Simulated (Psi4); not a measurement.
# Single-point calculation, with input and output: HfClF3

HfClF3, SMILES [F][Hf]([F])([F])[Cl], computed with PBE/def2-TZVPP, RKS, dispersion D4, core potentials def2 (Psi4 1.11).

The geometry was optimised with PBE0/def2-TZVP.

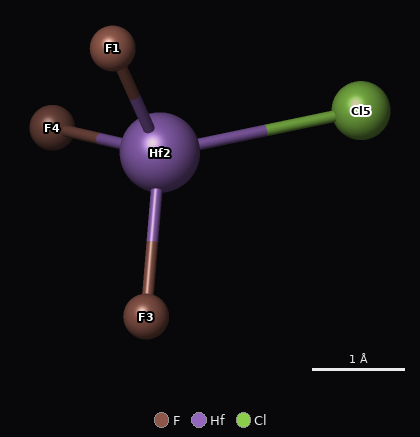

*The input geometry (ball-and-stick view, seen at a tilt; atoms are numbered from 1 in the order of the input). Sticks mark near contacts.*

Bond lengths as drawn: Cl–Hf 2.34 Å and F–Hf 1.89 Å.

Input (calc.dat)
```
memory 4400 MB

molecule {
  F     -0.695995    -0.469314     1.723434
  Hf     0.018059    -0.093283     0.013620
  F      1.818419    -0.667640    -0.034609
  F     -0.961472    -1.061148    -1.281368
  Cl    -0.107001     2.200673    -0.427482
  units angstrom
  symmetry c1
}

set {
  basis def2-TZVPP
  scf_type df
  dft_radial_points 99
  dft_spherical_points 590
}

energy_value, wavefunction = energy("pbe-d4", return_wfn=True)
print_variables()
```

Hardware: 2 threads of AMD EPYC (Zen 3), 128 GiB of memory available, shared host.

Command:
```bash
psi4 -i calc.dat -o calc.out -n 2
```

The program's output
```
Psi4 1.11 release

   => Loading Basis Set <=

    Name: DEF2-TZVPP
    Role: ORBITAL
    Keyword: BASIS

    !!!  WARNING: ECP capability is in beta. Please check occupations closely.  !!!

   => PBE-D4(BJ,EEQ)ATM: Empirical Dispersion <=

        a1 =       0.385750
        a2 =       4.806885
       alp =      16.000000
        s6 =       1.000000
        s8 =       0.959481
        s9 =       1.000000
        ga =       3.000000
        gc =       2.000000
        wf =       6.000000

         ---------------------------------------------------------
                                   SCF
                              RKS Reference
                        2 Threads,   4196 MiB Core
         ---------------------------------------------------------

  ==> Geometry <==

    Molecular point group: c1
    Full point group: C1

    Geometry (in Angstrom), charge = 0, multiplicity = 1:

       Center              X                  Y                   Z               Mass
    ------------   -----------------  -----------------  -----------------  -----------------
         F           -0.705431128904    -0.537015023700     1.740927434544    18.998403162730
         HF           0.008622871096    -0.160984023700     0.031113434544   179.946557000000
         F            1.808982871096    -0.735341023700    -0.017115565456    18.998403162730
         F           -0.970908128904    -1.128849023700    -1.263874565456    18.998403162730
         CL          -0.116437128904     2.132971976300    -0.409988565456    34.968852682000

  Running in c1 symmetry.

  Rotational constants: A =      0.09393  B =      0.05659  C =      0.05655 [cm^-1]
  Rotational constants: A =   2816.03205  B =   1696.44861  C =   1695.43155 [MHz]
  Nuclear repulsion =  248.515909880982292

  Charge       = 0
  Multiplicity = 1
  Electrons    = 56
  Nalpha       = 28
  Nbeta        = 28

  ==> Algorithm <==

  SCF Algorithm Type is DF.
  DIIS enabled.
  MOM disabled.
  Fractional occupation disabled.
  Guess Type is SAD.
  Energy threshold   = 1.00e-06
  Density threshold  = 1.00e-06
  Integral threshold = 1.00e-12

  ==> Primary Basis <==

  Basis Set: DEF2-TZVPP
    Blend: DEF2-TZVPP
    Number of shells: 63
    Number of basis functions: 191
    Number of Cartesian functions: 227
    Spherical Harmonics?: true
    Max angular momentum: 4

  Core potential: DEF2-TZVPP
    Number of shells: 4
    Number of ECP primitives: 10
    Number of ECP core electrons: 60
    Max angular momentum: 3

  ==> DFT Potential <==

   => LibXC <=

    Version 7.1.2

   => Composite Functional: PBE-D4BJEEQATM <=

    PBE GGA Exchange-Correlation Functional

    Deriv               =              1
    GGA                 =           TRUE
    Meta                =          FALSE

    Exchange Hybrid     =          FALSE
    MP2 Hybrid          =          FALSE

   => Exchange Functionals <=

    1.0000     XC_GGA_X_PBE

   => Correlation Functionals <=

    1.0000     XC_GGA_C_PBE

   => LibXC Density Thresholds  <==

    XC_GGA_C_PBE:  1.00E-12
    XC_GGA_X_PBE:  1.00E-15

   => Molecular Quadrature <=

    Radial Scheme          =       TREUTLER
    Pruning Scheme         =           NONE
    Nuclear Scheme         =       TREUTLER

    Blocking Scheme        =         OCTREE
    BS radius alpha        =              1
    Pruning alpha          =              1
    Radial Points          =             99
    Spherical Points       =            590
    Total Points           =         280586
    Total Blocks           =           2132
    Max Points             =            256
    Max Functions          =            175
    Weights Tolerance      =       1.00E-15

   => Loading Basis Set <=

    Name: (DEF2-TZVPP AUX)
    Role: JKFIT
    Keyword: DF_BASIS_SCF

  ==> Integral Setup <==

  DFHelper Memory: AOs need 0.158 GiB; user supplied 2.085 GiB.
  SCF_SUBTYPE=INCORE selected. In-core MEM_DF algorithm will be used.
  Using in-core AOs.

  ==> MemDFJK: Density-Fitted J/K Matrices <==

    J tasked:                   Yes
    K tasked:                    No
    wK tasked:                   No
    Memory [MiB]:              2134
    Algorithm:                 Core
    Schwarz Cutoff:           1E-12
    Mask sparsity (%):       9.4131
    Fitting Condition:        1E-10

   => Auxiliary Basis Set <=

  Basis Set: (DEF2-TZVPP AUX)
    Blend: DEF2-UNIVERSAL-JKFIT
    Number of shells: 158
    Number of basis functions: 586
    Number of Cartesian functions: 775
    Spherical Harmonics?: true
    Max angular momentum: 6

  Cached 100.0% of DFT collocation blocks in 0.989 [GiB].

  Minimum eigenvalue in the overlap matrix is 1.3452600388E-03.
  Reciprocal condition number of the overlap matrix is 3.0773664970E-04.
    Using symmetric orthogonalization.

  ==> Pre-Iterations <==

  SCF Guess: Superposition of Atomic Densities via on-the-fly atomic UHF (no occupation information).

   -------------------------
    Irrep   Nso     Nmo
   -------------------------
     A        191     191
   -------------------------
    Total     191     191
   -------------------------

  ==> Iterations <==

                           Total Energy        Delta E     RMS |[F,P]|

   @DF-RKS iter SAD:  -806.93428098631307   -8.06934e+02   0.00000e+00
   @DF-RKS iter   1:  -807.53316723329044   -5.98886e-01   5.02194e-03 ADIIS/DIIS
   @DF-RKS iter   2:  -805.13188739198176    2.40128e+00   1.50523e-02 ADIIS/DIIS
   @DF-RKS iter   3:  -807.77749787469065   -2.64561e+00   1.50556e-03 ADIIS/DIIS
   @DF-RKS iter   4:  -807.80773377939215   -3.02359e-02   5.42995e-04 ADIIS/DIIS
   @DF-RKS iter   5:  -807.81104473197479   -3.31095e-03   2.15766e-04 ADIIS/DIIS
   @DF-RKS iter   6:  -807.81160279715482   -5.58065e-04   9.50739e-05 DIIS
   @DF-RKS iter   7:  -807.81170879930414   -1.06002e-04   2.16488e-05 DIIS
   @DF-RKS iter   8:  -807.81171320268538   -4.40338e-06   1.04539e-05 DIIS
   @DF-RKS iter   9:  -807.81171521028477   -2.00760e-06   9.64783e-07 DIIS
   @DF-RKS iter  10:  -807.81171522056547   -1.02807e-08   1.83516e-07 DIIS
  Energy and wave function converged.

  ==> Post-Iterations <==

   Electrons on quadrature grid:
      Ntotal   =   56.0000033196 ; deviation = 3.320e-06

    Orbital Energies [Eh]
    ---------------------

    Doubly Occupied:

       1A   -100.666494     2A    -24.263843     3A    -24.263820
       4A    -24.263762     5A     -9.182171     6A     -6.999965
       7A     -6.997869     8A     -6.997868     9A     -2.410592
      10A     -1.318384    11A     -1.318359    12A     -1.303020
      13A     -1.067628    14A     -1.047085    15A     -1.047007
      16A     -0.748023    17A     -0.419313    18A     -0.419272
      19A     -0.417469    20A     -0.402889    21A     -0.402876
      22A     -0.393457    23A     -0.377302    24A     -0.377294
      25A     -0.375375    26A     -0.348318    27A     -0.314054
      28A     -0.314045

    Virtual:

      29A     -0.071843    30A     -0.071773    31A     -0.054077
      32A     -0.046856    33A     -0.028797    34A     -0.028759
      35A      0.069644    36A      0.072351    37A      0.072367
      38A      0.113562    39A      0.150065    40A      0.150133
      41A      0.158072    42A      0.170591    43A      0.170643
      44A      0.266318    45A      0.277207    46A      0.277266
      47A      0.316132    48A      0.316178    49A      0.349762
      50A      0.393670    51A      0.393775    52A      0.450972
      53A      0.451157    54A      0.457239    55A      0.496081
      56A      0.560344    57A      0.581676    58A      0.581806
      59A      0.584455    60A      0.626315    61A      0.626500
      62A      0.647979    63A      0.648064    64A      0.671233
      65A      0.691023    66A      0.714394    67A      0.714435
      68A      0.724477    69A      0.735612    70A      0.735731
      71A      0.870591    72A      0.870713    73A      0.897398
      74A      0.897557    75A      0.901470    76A      1.011563
      77A      1.086372    78A      1.086649    79A      1.125503
      80A      1.153734    81A      1.154177    82A      1.191237
      83A      1.220192    84A      1.220377    85A      1.255004
      86A      1.341169    87A      1.341530    88A      1.358002
      89A      1.411585    90A      1.470248    91A      1.484606
      92A      1.491815    93A      1.491873    94A      1.537870
      95A      1.537978    96A      1.680330    97A      1.680382
      98A      1.782374    99A      1.782504   100A      1.816022
     101A      1.945199   102A      1.964113   103A      1.990385
     104A      2.002631   105A      2.003032   106A      2.015476
     107A      2.029297   108A      2.051895   109A      2.052270
     110A      2.118772   111A      2.119121   112A      2.157993
     113A      2.158026   114A      2.270739   115A      2.377727
     116A      2.378342   117A      2.414282   118A      2.420751
     119A      2.420982   120A      2.462839   121A      2.463075
     122A      2.550127   123A      2.592420   124A      2.592563
     125A      2.599920   126A      2.884213   127A      3.213999
     128A      3.216213   129A      3.216490   130A      3.252026
     131A      3.252910   132A      3.253328   133A      3.569891
     134A      3.570012   135A      3.678104   136A      3.982314
     137A      3.982681   138A      4.088964   139A      6.702031
     140A      6.702061   141A      6.705112   142A      6.705203
     143A      6.705236   144A      6.708793   145A      6.711575
     146A      6.711610   147A      6.717416   148A      6.719192
     149A      6.719224   150A      6.721582   151A      6.737364
     152A      6.743763   153A      6.743811   154A      6.758388
     155A      6.758423   156A      6.768500   157A      6.768526
     158A      6.773455   159A      6.804659   160A      7.891921
     161A      7.891955   162A      8.008129   163A      8.008166
     164A      8.028863   165A      8.126844   166A      8.149286
     167A      8.149475   168A      8.162409   169A      8.194440
     170A      8.194783   171A      8.381351   172A      8.381672
     173A      8.401176   174A      8.488560   175A      8.488725
     176A      8.499683   177A      8.499838   178A      8.542294
     179A      8.546163   180A     10.560892   181A     10.560948
     182A     10.843156   183A     24.775392   184A     41.496286
     185A     41.504165   186A     41.968943   187A     56.339918
     188A     56.340011   189A     56.510978   190A     79.656032
     191A    742.812168

    Final Occupation by Irrep:
              A
    DOCC [    28 ]
    NA   [    28 ]
    NB   [    28 ]

  @DF-RKS Final Energy:  -807.81171522056547

   => Energetics <=

    Nuclear Repulsion Energy =            248.5159098809822922
    One-Electron Energy =               -1629.4385956853616335
    Two-Electron Energy =                 638.3748735777487582
    DFT Exchange-Correlation Energy =     -65.2603539005269369
    Empirical Dispersion Energy =          -0.0035490934078825
    VV10 Nonlocal Energy =                  0.0000000000000000
    Total Energy =                       -807.8117152205654747

Computation Completed

Properties will be evaluated at   0.000000,   0.000000,   0.000000 [a0]

Properties computed using the SCF density matrix

 Multipole Moments:

 ------------------------------------------------------------------------------------
     Multipole            Electronic (a.u.)      Nuclear  (a.u.)        Total (a.u.)
 ------------------------------------------------------------------------------------

 L = 1.  Multiply by 2.5417464519 to convert [e a0] to [Debye]
 Dipole X            :          1.2889489           -1.2891035           -0.0001547
 Dipole Y            :        -24.0538334           24.0332906           -0.0205428
 Dipole Z            :          4.6480731           -4.6430735            0.0049996
 Magnitude           :                                                    0.0211430

 ------------------------------------------------------------------------------------

	total time  =         14 seconds =       0.23 minutes

  Variable Map:
  ----------------------------------------------------------------------------
  "CURRENT ENERGY"                                 =>    -807.811715220565
  "CURRENT REFERENCE ENERGY"                       =>    -807.811715220565
  "DD SOLVATION ENERGY"                            =>       0.000000000000
  "DFT FUNCTIONAL TOTAL ENERGY"                    =>    -807.808166127158
  "DFT TOTAL ENERGY"                               =>    -807.811715220565
  "DFT VV10 ENERGY"                                =>       0.000000000000
  "DFT XC ENERGY"                                  =>     -65.260353900527
  "DISPERSION CORRECTION ENERGY"                   =>      -0.003549093408
  "GRID ELECTRONS ALPHA"                           =>      28.000001659824
  "GRID ELECTRONS BETA"                            =>      28.000001659824
  "GRID ELECTRONS TOTAL"                           =>      56.000003319648
  "NUCLEAR REPULSION ENERGY"                       =>     248.515909880982
  "ONE-ELECTRON ENERGY"                            =>   -1629.438595685362
  "PBE-D4(BJ,EEQ)ATM DISPERSION CORRECTION ENERGY" =>      -0.003549093408
  "PCM POLARIZATION ENERGY"                        =>       0.000000000000
  "PE ENERGY"                                      =>       0.000000000000
  "SCF ITERATION ENERGY"                           =>    -807.811715220565
  "SCF ITERATIONS"                                 =>      10.000000000000
  "SCF TOTAL ENERGY"                               =>    -807.811715220565
  "TWO-ELECTRON ENERGY"                            =>     638.374873577749
  "XC GRID RADIAL POINTS"                          =>      99.000000000000
  "XC GRID SPHERICAL POINTS"                       =>     590.000000000000
  "XC GRID TOTAL POINTS"                           =>  280586.000000000000

  Array Variable Map:
  ----------------------------------------------------------------------------
  "CURRENT DIPOLE"                                 =>      -0.000154677362 ... 0.004999621732 1 by 3
  "SCF DIPOLE"                                     =>      -0.000154677362 ... 0.004999621732 1 by 3
  "SCF TOTAL ENERGIES"                             =>    -806.934280986313 ... -807.811715220565 1 by 11

    Psi4 run time: 0:00:14.64
```

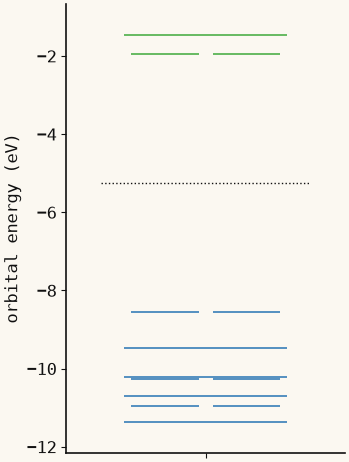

*Orbital energies near the frontier; the dotted line parts filled from empty levels, and levels within 0.02 eV of each other stand side by side.*

Highest filled −8.55 eV, lowest empty −1.96 eV, 6.59 eV apart.

Key numbers

```tsv
quantity	value
outcome	converged
total energy	−807.811715 hartree
dispersion energy	−0.003549 hartree
basis functions	191
HOMO	−8.55 eV
LUMO	−1.95 eV
dipole moment	0.05 D
wall time	17 s (CPU time 45 s)
peak memory	1.4 GiB
```
